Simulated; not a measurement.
# Stack of 1T-MgBr2 under alpha-Ga2Se3 ferroelectric layer, shifted by a third of the diagonal in a perpendicular field

Aim: how the stack of 1T-MgBr2 under alpha-Ga2Se3 ferroelectric layer, shifted by a third of the diagonal screens a field along its normal, and what the field does to its bands. A positive field points along +c.

Program: an electronic-structure code. Level of theory: plane-wave DFT, PBEsol-D3(BJ), built-in PAW. Results are calculated unless marked as measured.

## Step 1: Starting point

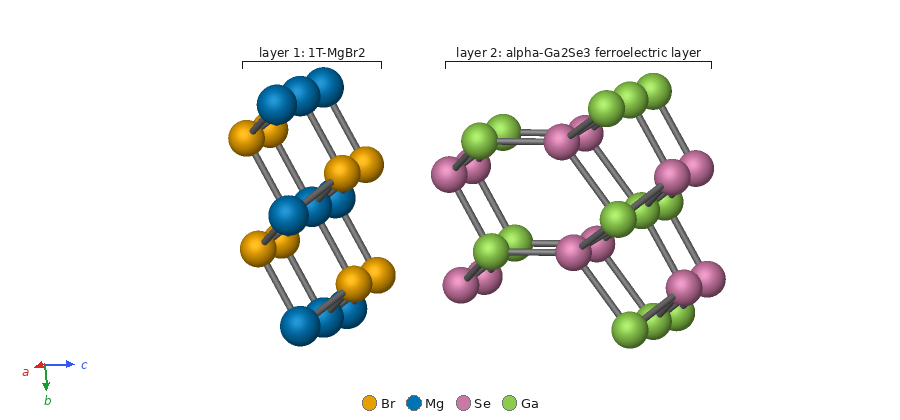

The starting structure, seen from the side, with the c axis across the page (bromine orange, magnesium blue, selenium pink, gallium green). 2×2×1 cells are drawn. Some periodic images of atoms are drawn too.

The cell holds 8 atoms: 2 Br, 1 Mg, 3 Se and 2 Ga. Cell: a = 3.860 Å, b = 3.860 Å, c = 55.396 Å, α = 90.0°, β = 90.0°, γ = 120.0°. Regions: layer 1: 1T-MgBr2, 3 atoms (2 Br and 1 Mg); layer 2: alpha-Ga2Se3 ferroelectric layer, 5 atoms (3 Se and 2 Ga). Vacuum lies along c.

## Step 2: Relaxing the slab

The starting cell is a guess, so the in-plane lattice and the atoms are relaxed first, with the slab cut off from its images along the normal.

input.yaml reads:

```yaml
crystal:
  lattice:
    - [3.86, 0.0, 0.0]
    - [-1.93, 3.3428580586, 0.0]
    - [0.0, 0.0, 55.3963608056]
  atoms:
    - { symbol: Br, position: [0.6666666667, 0.3333333333, 0.3899173102] }
    - { symbol: Mg, position: [0.0, 0.0, 0.4122672653] }
    - { symbol: Br, position: [0.3333333333, 0.6666666667, 0.4346172205] }
    - { symbol: Se, position: [0.3333333333, 0.6666666667, 0.4914801616] }
    - { symbol: Ga, position: [0.6666666667, 0.3333333333, 0.5138555671] }
    - { symbol: Se, position: [0.6666666667, 0.3333333333, 0.5575407472] }
    - { symbol: Ga, position: [0.0, 0.0, 0.5875180306] }
    - { symbol: Se, position: [0.3333333333, 0.6666666667, 0.6100826898] }
  periodic: [true, true, false]
kpoints:
  mp_grid: { grid: [12, 12, 1] }
hamiltonian:
  xc: pbesol
  dispersion: d3bj
scf:
  occupations: { method: fermi_dirac, width: 0.05 }
  convergence: { dr2_threshold: 1.0e-09 }
relax:
  f_tol: 0.004
  max_steps: 90
  cell: {}
output:
  write_potential: true
  write_density: true
  volumetric_format: npy
```

Started as:

```console
> dft run input.yaml --threads 4 --pin off --max-ram 6144MiB --backend cpu --events-out ev --progress --plain --runs-dir out
```

Numbers of over 12 decimals in the logs are rounded to 6 here.

What it wrote:

```text
Warning: relax.cell: scf.convergence.dr2_threshold = 1e-9 eV is looser than the 1.62377718695e-10 eV advised for a relaxation that steers and ends on the stress (1e-10 eV for each atom of the cell: 8, times the square of relax.cell.stress_2d_tol = 0.05 N/m over 22.2 Å (the atoms' height at the walk's start and 5 Å past either face), 2.253e-2 GPa, over a crystal's default 0.05). What an SCF threshold leaves in a stress goes as its square root, and in the free energy as the threshold itself, and one threshold admits the most on a small cell: [figures from the program's tests cut] Set scf.convergence.dr2_threshold to 1.62377718695e-10 eV or tighter. [rest of the remark cut]
Engine: dft, x86_64-unknown-linux-gnu
Pseudopotentials: kind: paw
Pseudopotential: Br, paw, valence charge 7, recommended cutoff 420 eV (normal), Br.paw
Pseudopotential: Mg, paw, valence charge 10, recommended cutoff 420 eV (normal), Mg.paw
Pseudopotential: Se, paw, valence charge 16, recommended cutoff 420 eV (normal), Se.paw
Pseudopotential: Ga, paw, valence charge 13, recommended cutoff 420 eV (normal), Ga.paw
Functional definition: PBEsol
  exchange = pbesol_x
  correlation = pbesol_c
Crystal: 8 atoms, lattice volume = 714.803 Å³
Basis set: ecut = 420 eV, 14045 PW (Γ), exchange–correlation on 54×54×750 points (8 copies of the dense FFT grid, shifted against one another)
Bands: 59, of which v1, the nominal top of the filled ones, is band 49 counted from 1 (48 counted from 0)
Symmetry: 6 space group operations
Space group: P3m1 (ITA 156), of the structure as read, at distance tolerance 8.9e-5 Å
k-points: 19 of 144 (time reversal used)
Non-local potential: Br, projectors of the file, l = 0: 2, l = 1: 2, l = 2: 2
Non-local potential: Mg, projectors of the file, l = 0: 3, l = 1: 2, l = 2: 1
Non-local potential: Se, projectors of the file, l = 0: 2, l = 1: 2, l = 2: 3, l = 3: 1
Non-local potential: Ga, projectors of the file, l = 0: 2, l = 1: 2, l = 2: 3, l = 3: 1
PAW form: soft (Blöchl's): semilocal exchange-correlation on the pseudo side does not see the compensation charge
PAW frozen core: Br, regenerated for the run's functional, and the local potential with it (the file was generated under x = pbe(κ = 0.804, μ = 0.219515), c = pbe(β = 0.066725))
PAW frozen core: Mg, regenerated for the run's functional, and the local potential with it (the file was generated under x = pbe(κ = 0.804, μ = 0.219515), c = pbe(β = 0.066725))
PAW frozen core: Se, regenerated for the run's functional, and the local potential with it (the file was generated under x = pbe(κ = 0.804, μ = 0.219515), c = pbe(β = 0.066725))
PAW frozen core: Ga, regenerated for the run's functional, and the local potential with it (the file was generated under x = pbe(κ = 0.804, μ = 0.219515), c = pbe(β = 0.066725))
PAW one-centre angular grid: Br, 110 points (default); XC on 64 Gauss nodes
PAW one-centre angular grid: Mg, 110 points (default); XC on 64 Gauss nodes
PAW one-centre angular grid: Se, 590 points (default); XC on 64 Gauss nodes
PAW one-centre angular grid: Ga, 590 points (default); XC on 64 Gauss nodes
Initial density: superposition of atomic densities (neutral atoms: chi_scale 0, normalization atom), corrected by the library's trained network
Initial wavefunctions: pseudopotential atomic-orbital guess
Functional: x = pbesol(κ = 0.804, μ = 0.123457), c = pbesol(β = 0.046)
SCF iter   1: F=—  HF=-31151.962797 eV  |F-HF|=—  |Δ(HF+E_count)|=         —  Δρ=1.55e-3  dr2=1.80e-1  ethr=1.77e-3  ⟨swp⟩=13.1  Hψ=6077  notcnv=0  defer=33
preconditioner: auto → Resta (q_TF=auto, 1.959 Å⁻¹)  ε∞=1.7  [insulator: Δε(μ)=1.051 eV  Ē_g=13.206 eV  σ=0.050 eV  W_gap=1.00  n_scr=88 (ndim 8)  ℏωp=10.8 eV  f_vac=0.717  D(μ)=0.00/eV (n_scr^D=0)  ε∞_Penn≈1.7  vacuum switching on, ρ_ref=1.3e-2 e/Å³]
SCF iter   2: F=—  HF=-31152.044366 eV  |F-HF|=—  |Δ(HF+E_count)|=   8.16e-2  Δρ=2.90e-3  dr2=1.33e0  ethr=1.84e-4  ⟨swp⟩=5.0  Hψ=2164  notcnv=0  defer=75  recentre
preconditioner: auto → LDOS  [insulator: Δε(μ)=0.335 eV  Ē_g=13.001 eV  σ=0.050 eV  W_gap=0.88  n_scr=88 (ndim 8)  ℏωp=10.8 eV  f_vac=0.717  D(μ)=0.06/eV (n_scr^D=2)  ε∞_Penn≈1.7  β→1.0]
SCF iter   3: F=—  HF=-31151.951225 eV  |F-HF|=—  |Δ(HF+E_count)|=   9.31e-2  Δρ=8.27e-4  dr2=4.45e-2  ethr=1.84e-4  ⟨swp⟩=4.0  Hψ=1665  notcnv=0  defer=67
SCF iter   4: F=—  HF=-31151.948528 eV  |F-HF|=—  |Δ(HF+E_count)|=   2.70e-3  Δρ=3.61e-4  dr2=6.54e-3  ethr=4.54e-5  ⟨swp⟩=2.1  Hψ=1510  notcnv=0  defer=70
SCF iter   5: F=—  HF=-31151.947625 eV  |F-HF|=—  |Δ(HF+E_count)|=   9.03e-4  Δρ=1.48e-4  dr2=2.42e-4  ethr=6.67e-6  ⟨swp⟩=2.6  Hψ=1488  notcnv=0  defer=70
SCF iter   6: F=—  HF=-31151.947610 eV  |F-HF|=—  |Δ(HF+E_count)|=   1.46e-5  Δρ=6.64e-5  dr2=5.73e-5  ethr=2.47e-7  ⟨swp⟩=3.0  Hψ=1942  notcnv=0  defer=70
SCF iter   7: F=—  HF=-31151.947626 eV  |F-HF|=—  |Δ(HF+E_count)|=   1.54e-5  Δρ=2.35e-5  dr2=8.96e-6  ethr=5.85e-8  ⟨swp⟩=2.6  Hψ=1943  notcnv=0  defer=70
SCF iter   8: F=—  HF=-31151.947632 eV  |F-HF|=—  |Δ(HF+E_count)|=   6.63e-6  Δρ=8.31e-6  dr2=8.35e-7  ethr=9.15e-9  ⟨swp⟩=2.9  Hψ=1792  notcnv=0  defer=70
SCF iter   9: F=—  HF=-31151.947604 eV  |F-HF|=—  |Δ(HF+E_count)|=   2.77e-5  Δρ=3.53e-6  dr2=3.52e-7  ethr=8.52e-10  ⟨swp⟩=2.8  Hψ=2118  notcnv=0  defer=71
SCF iter  10: F=—  HF=-31151.947604 eV  |F-HF|=—  |Δ(HF+E_count)|=   3.46e-8  Δρ=1.50e-6  dr2=1.79e-8  ethr=3.59e-10  ⟨swp⟩=3.1  Hψ=1546  notcnv=0  defer=71
SCF iter  11: F=—  HF=-31151.947604 eV  |F-HF|=—  |Δ(HF+E_count)|=   9.52e-9  Δρ=6.38e-7  dr2=5.12e-9  ethr=1.82e-11  ⟨swp⟩=3.1  Hψ=2298  notcnv=0  defer=72
SCF iter  12: F=-31151.947604 eV  HF=-31151.947604 eV  |F-HF|=2.20e-9  |Δ(HF+E_count)|=   3.79e-9  Δρ=1.97e-7  dr2=3.67e-10  ethr=1.02e-12  ⟨swp⟩=9.0  Hψ=8301  notcnv=0
SCF 1 converged in 12 iterations: F = -31151.947604 eV  dr2 = 3.67e-10
  greatest PAW one-centre occupation: 1.000 electrons in one spin orbital (limit 2), on the Mg atom at site 1 (counted from 0), in its partial waves of l = 0
relax step   1: F+E_penalty+E_count = -31151.94760448 eV  Δ(F+E_penalty+E_count) = +0.000e0 eV  max|allowed force component| = 1.663e0 eV/Å  Δτ_max = 0.0000 Å  P = -2.847 N/m  Ω = 714.803 Å³  fix = [c, alpha, beta]  reactions: c +0.000 N/m  (12 SCF iters, accepted)
Crystal: 8 atoms, lattice volume = 707.215 Å³
Basis set: ecut = 420 eV, 13793 PW (Γ), exchange–correlation on 54×54×750 points (8 copies of the dense FFT grid, shifted against one another)
Initial density: handed on by an earlier stage of this run
Initial wavefunctions: those handed on with the density
[...]
relax step   6: F+E_penalty+E_count = -31152.74977388 eV  Δ(F+E_penalty+E_count) = -1.422e-3 eV  max|allowed force component| = 2.598e-2 eV/Å  Δτ_max = 0.0121 Å  P = +0.006 N/m  Ω = 670.699 Å³  energy of the carried Pulay correction = +1.727e-3 eV  fix = [c, alpha, beta]  reactions: c +0.000 N/m  (8 SCF iters, accepted)
[...]
relax step   7: F+E_penalty+E_count = -31152.74980184 eV  Δ(F+E_penalty+E_count) = -2.797e-5 eV  max|allowed force component| = 4.554e-3 eV/Å  Δτ_max = 0.0013 Å  P = +0.003 N/m  Ω = 670.626 Å³  energy of the carried Pulay correction = +1.730e-3 eV  fix = [c, alpha, beta]  reactions: c +0.000 N/m  (7 SCF iters, accepted)
[...]
relax step   8: F+E_penalty+E_count = -31152.74980220 eV  Δ(F+E_penalty+E_count) = -3.564e-7 eV  max|allowed force component| = 1.425e-4 eV/Å  Δτ_max = 0.0004 Å  P = +0.000 N/m  Ω = 670.657 Å³  energy of the carried Pulay correction = +1.729e-3 eV  fix = [c, alpha, beta]  reactions: c +0.000 N/m  (6 SCF iters, accepted)
Basis set: ecut = 420 eV, 13193 PW (Γ), exchange–correlation on 50×50×750 points (8 copies of the dense FFT grid, shifted against one another)
Initial wavefunctions: pseudopotential atomic-orbital guess (no wavefunctions were taken with the density)
iter 1 solved again at ethr=4.09e-6 eV; its pass at ethr=3.10e-3 eV (dr2=4.00e-3 eV) is discarded
SCF iter   1: F=—  HF=-31152.747960 eV  |F-HF|=—  |Δ(HF+E_count)|=         —  Δρ=3.07e-5  dr2=1.66e-6  ethr=4.09e-6  ⟨swp⟩=4.9  Hψ=10266  notcnv=0  defer=1
eigensolver tolerance schedule: the retry pair's looser diagonalisation over-reported the residual by 2412.70 of it (diagonalisation noise at an unbounded share of the residual, at the tolerance the schedule requests for it); recorded, not acted on — ethr = c·dr2/N_el stays at c = 1.0e-1
preconditioner: auto → Resta (q_TF=auto, 1.980 Å⁻¹)  ε∞=1.7  [insulator: Δε(μ)=1.093 eV  Ē_g=13.363 eV  σ=0.050 eV  W_gap=1.00  n_scr=76 (ndim 8)  ℏωp=11.1 eV  f_vac=0.706  D(μ)=0.00/eV (n_scr^D=0)  ε∞_Penn≈1.7  vacuum switching on, ρ_ref=1.3e-2 e/Å³]
SCF iter   2: F=—  HF=-31152.747962 eV  |F-HF|=—  |Δ(HF+E_count)|=   1.11e-6  Δρ=2.29e-5  dr2=1.33e-6  ethr=1.69e-9  ⟨swp⟩=5.1  Hψ=3546  notcnv=0
SCF iter   3: F=—  HF=-31152.747962 eV  |F-HF|=—  |Δ(HF+E_count)|=   5.14e-7  Δρ=4.18e-6  dr2=5.37e-7  ethr=1.36e-9  ⟨swp⟩=2.0  Hψ=1662  notcnv=0
SCF iter   4: F=—  HF=-31152.747962 eV  |F-HF|=—  |Δ(HF+E_count)|=   8.29e-8  Δρ=4.11e-6  dr2=2.31e-6  ethr=5.48e-10  ⟨swp⟩=3.0  Hψ=1873  notcnv=0  recentre
SCF iter   5: F=—  HF=-31152.747962 eV  |F-HF|=—  |Δ(HF+E_count)|=   1.92e-7  Δρ=1.46e-6  dr2=5.07e-8  ethr=5.48e-10  ⟨swp⟩=2.0  Hψ=1213  notcnv=0
SCF iter   6: F=—  HF=-31152.747962 eV  |F-HF|=—  |Δ(HF+E_count)|=   4.01e-9  Δρ=4.36e-7  dr2=2.17e-9  ethr=5.18e-11  ⟨swp⟩=2.1  Hψ=1570  notcnv=0
SCF iter   7: F=-31152.747962 eV  HF=-31152.747962 eV  |F-HF|=9.24e-10  |Δ(HF+E_count)|=  7.28e-12  Δρ=1.69e-7  dr2=1.00e-10  ethr=1.02e-12  ⟨swp⟩=17.5  Hψ=9256  notcnv=0
SCF 9 converged in 7 iterations: F = -31152.747962 eV  dr2 = 1.00e-10
relax step   9: F+E_penalty+E_count = -31152.74796195 eV  Δ(F+E_penalty+E_count) = +1.840e-3 eV  max|allowed force component| = 2.058e-4 eV/Å  Δτ_max = 0.0000 Å  P = +0.003 N/m  Ω = 670.657 Å³  fix = [c, alpha, beta]  reactions: c +0.000 N/m  stress off target by 3.13e-3 N/m on what of the cell is left free  SCF on the basis re-selected at this cell (its energy is not comparable with the rows above)  (7 SCF iters)
basis re-selected at this cell: Δ(F+E_penalty+E_count) = +1.840e-3 eV, ΔP = +0.003 N/m vs the last step (what re-selecting the basis moved, of the pressure what is left beyond the Pulay correction that the steps carried, after the strain that the cell walked since its last selection, with what the two solves' SCF thresholds leave and, on support functions, any second-order correction that the steps lacked; it is no measure of the basis error at this ecutwfc). The dense FFT grid was sized anew with the basis: this SCF ran on 25×25×375 points, the steps before it on 27×27×375, so part of this shift can come from that change (see relax.cell in the input reference). [rest of the remark cut]
WARN: The output density's exchange-correlation potential varies sharply where the density is thin. Do not read a vacuum level from v_tot or v_xc, or from such a field of the output density. On a cell that repeats whose density bears no net charge and no dipole along the vacuum's axis use v_es (v_loc + v_h of the components); under efield.dipole_correction with no amplitude use v_es + v_field, which holds any externa [...]
SCF converged after 7 iterations
Free energy (F): -31152.747962 eV
Harris-Foulkes:  -31152.747962 eV  (|F-HF|=9.24e-10)
Internal energy: -31152.747960 eV  (E = F + TS)
E sigma→0 (E₀):  -31152.747961 eV
Entropy (-TS):   -0.000002 eV (-0.000 meV/atom)
Fermi energy:    -4.792299 eV
--- Per-component energies (eV) ---
  E_band       = -2900.399494
  E_kinetic    = 933.850042
  E_local      = -665316.570102  (includes V_loc(G=0)·N_el)
  E_nonlocal   = -685.323836
  E_hartree    = 331525.498495
  E_xc         = -999.887525
  E_vxc        = -656.892931  (∫ρ·V_xc dr)
  E_paw        = -14193.665200  (= ΣΔE_a)
  E_vpaw       = -226.455633  (= ΣTr[D̂ρ^β])
  E_aug_tail   = -0.002029  (compensation charges beyond the density's cutoff)
  E_ewald      = 317580.172245
  E_disp       = -1.814759  (pairwise vdW)
  E_core_change = 4.994710  (= ΣΔE_core)
  E_smearing   = -0.000002  (= −TS)
  E_closure    = -0.000000  (closes the sum)
  Σ components = -31152.747962   (vs F -31152.747962, Δ=0.00e0)
--- Forces (eV/Å), atoms counted from 1 ---
  atom   1  Br     0.00000000    -0.00000000    -0.00020555
  atom   2  Mg     0.00000000     0.00000000     0.00006699
  atom   3  Br     0.00000000     0.00000000     0.00009867
  atom   4  Se     0.00000000    -0.00000000    -0.00020476
  atom   5  Ga     0.00000000     0.00000000     0.00000655
  atom   6  Se    -0.00000000    -0.00000000     0.00020079
  atom   7  Ga     0.00000000     0.00000000    -0.00014510
  atom   8  Se     0.00000000     0.00000000     0.00018409
  max |Σ_I F_I| component: 1.66e-6 eV/Å
--- 2D stress c σ (N/m, compression-positive) ---
        0.003128      -0.000000      -0.000000
       -0.000000       0.003128      -0.000000
       -0.000000      -0.000000       0.000000
  P = ½ c Tr σ = 0.0031 N/m
--- Band table (eV; the first three rows and the last of 19) ---
  k-point 0: bands = [... 45 lower, -5.7210, -5.7210, -5.5781, -5.5781, -4.2709, -3.1951, -2.8303, -1.8384, ... 6 higher]
  k-point 1: bands = [... 45 lower, -6.3966, -6.0507, -5.8266, -5.4085, -3.7984, -2.7721, -2.5410, -1.5237, ... 6 higher]
  k-point 2: bands = [... 45 lower, -6.7569, -6.5118, -6.3749, -5.3636, -3.3021, -2.5654, -1.9834, -1.6056, ... 6 higher]
  k-point 18: bands = [... 45 lower, -8.4351, -7.8812, -7.5281, -5.9745, -3.5130, -2.8891, -1.6184, -1.1671, ... 6 higher]
  the weakly bound empty levels are not read free of the cell's end (no_gap_told)
--- Relaxed structure (8 steps of the walk, 8 accepted, 1 SCFs on fresh bases) ---
  F+E_penalty+E_count = -31152.74796195 eV   max|allowed force component| = 2.058e-4 eV/Å   (the final SCF, on the basis selected at the relaxed cell)
  cell:  # Å, volume = 670.6574 Å³
    - [3.738905, 0.0, 0]
    - [-1.869452, 3.237987, 0]
    - [0, 0, 55.3963608056]
  atoms:
    - { symbol: Br, position: [0.666667, 0.333333, 0.377811] }
    - { symbol: Mg, position: [0, 0, 0.405348] }
    - { symbol: Br, position: [0.333333, 0.666667, 0.432824] }
    - { symbol: Se, position: [0.333333, 0.666667, 0.498750] }
    - { symbol: Ga, position: [0.666667, 0.333333, 0.519453] }
    - { symbol: Se, position: [0.666667, 0.333333, 0.561336] }
    - { symbol: Ga, position: [0, 0, 0.589616] }
    - { symbol: Se, position: [0.333333, 0.666667, 0.612140] }
```

The job ended after 1.8 min (4 threads of AMD EPYC 9R14 (Zen 4), shared host; peak memory 1.6 GiB; 7.1 min of CPU time).

Relaxation path:

```csv
step,energy less that of the first step (eV),largest force component (eV/Å),volume (Å³)
1,0.0000,1.6633,714.80
2,-0.5389,0.5443,707.21
3,-0.7371,0.1942,690.93
4,-0.7955,0.1441,674.41
5,-0.8007,0.0744,672.72
6,-0.8022,0.0260,670.70
7,-0.8022,0.0046,670.63
8,-0.8022,0.0001,670.66
9*,-0.8004,0.0002,670.66
```

Relaxation steps marked * repeat the geometry before them on a plane-wave basis chosen anew for their cell, so energy and pressure can jump there.

The run keeps the 6 symmetry operations that it works with, so distortions that break them were not tested.

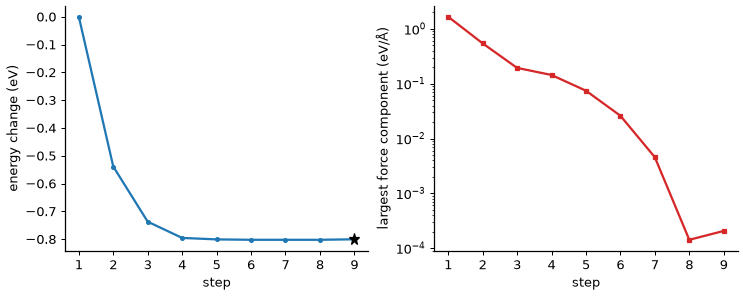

Energy and largest force along the relaxation. Stars mark steps on a basis chosen anew.

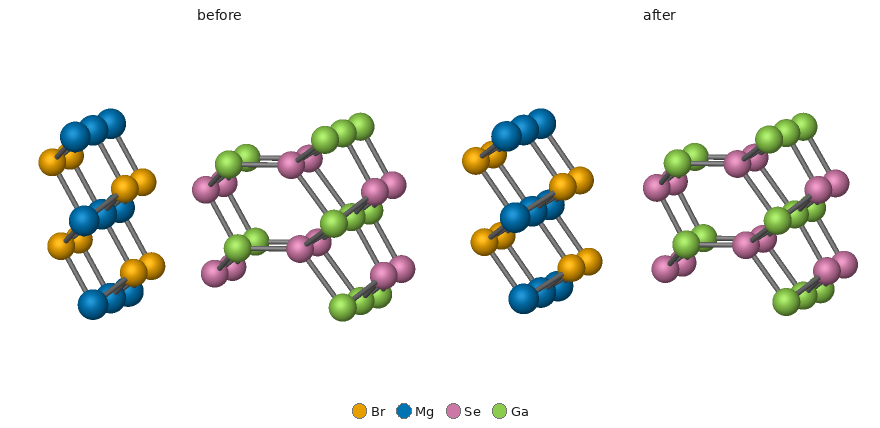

Before and after, at one scale.

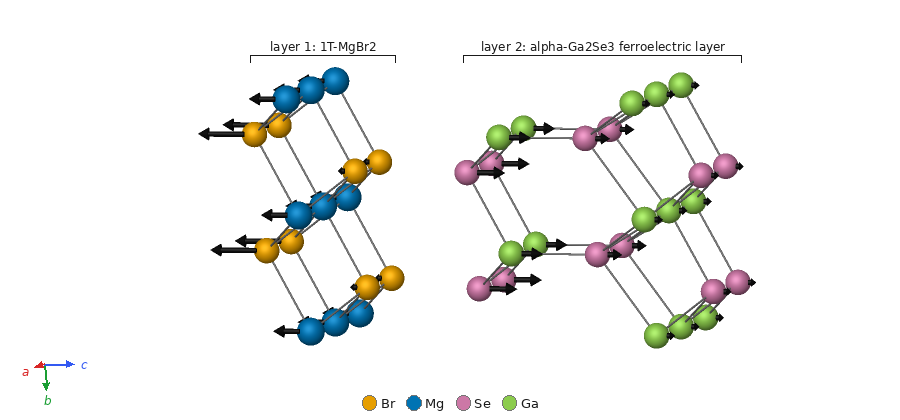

Displacements in the relaxation, exaggerated, measured against the changing cell; the longest in the cell stands for 0.67 Å. 2×2×1 cells are drawn. Some periodic images of atoms are drawn too.

```csv
cell as run,before,after,change
a (Å),3.860,3.739,-3.1 %
b (Å),3.860,3.739,-3.1 %
```

The atoms that moved most (Å, along periodic axes as changes of fractional coordinates times the final cell, across vacuum about the mean position):

```csv
atom,dx,dy,dz,length
Br1,0.000,0.000,-0.671,0.671
Se4,0.000,0.000,0.403,0.403
Mg2,0.000,0.000,-0.383,0.383
Ga5,0.000,0.000,0.310,0.310
Se6,0.000,0.000,0.210,0.210
Ga7,0.000,0.000,0.116,0.116
Se8,0.000,0.000,0.114,0.114
Br3,0.000,0.000,-0.099,0.099
```

The lattice constant a goes from 3.860 to 3.739 Å.

[end of part 1 of 3]

[Logs are printed without paths, hosts, clocks, repeated set-up lines and the standing remarks that a program may print on its own settings, such as how far it seeks lower states.]

[Hosts, paths, dates, database ids (printed as entryN), source tags and the programs' standing remarks are cut or masked in the printed files.]

[Maps of the electrostatic potential energy from the program leave out the sawtooth potential of an applied field or a dipole correction, so their vacuum need not be flat; planar profiles and work functions include it.]
